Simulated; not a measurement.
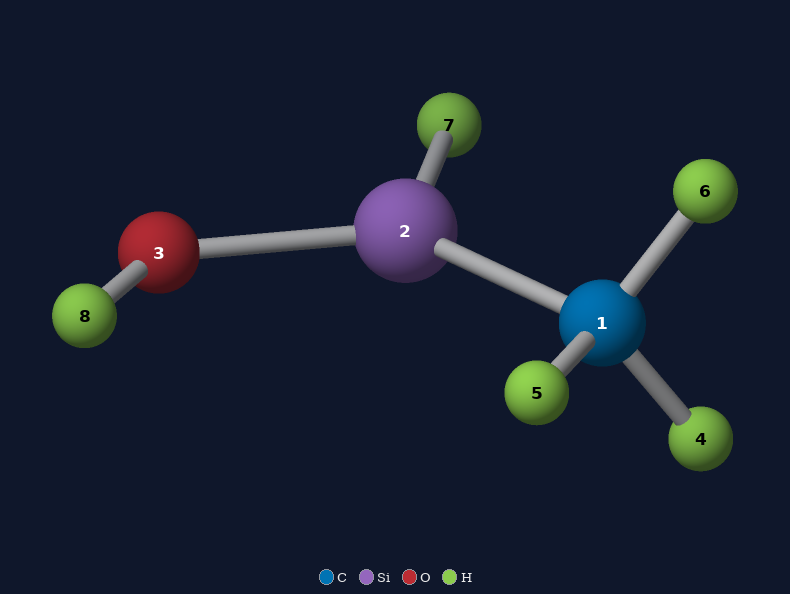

Atoms carry their numbers in the input. The species has charge +1 and is a spin singlet. The computed structure is the end point of a PBE-D4/def2-SVP optimisation. No frequency run is at hand to confirm it as a minimum.

### How are the neighbours of atom 1 arranged?

C1 has 4 neighbours (Si2 at 1.83, H4 at 1.11, H5 at 1.11, H6 at 1.11 Å); the arrangement is tetrahedral.

### Describe the coordination of atom 2.

Si2 has 3 neighbours (C1 at 1.83, O3 at 1.61, H7 at 1.48 Å); the arrangement is trigonal planar.

### What is the geometry at O3?

O3 has 2 neighbours (Si2 at 1.61, H8 at 0.98 Å); the arrangement is bent.

The run behind this (8 atoms in its input) took 23 s of wall time on 2 threads of Arm Neoverse V2. The host was shared with other jobs. The program was a development build.
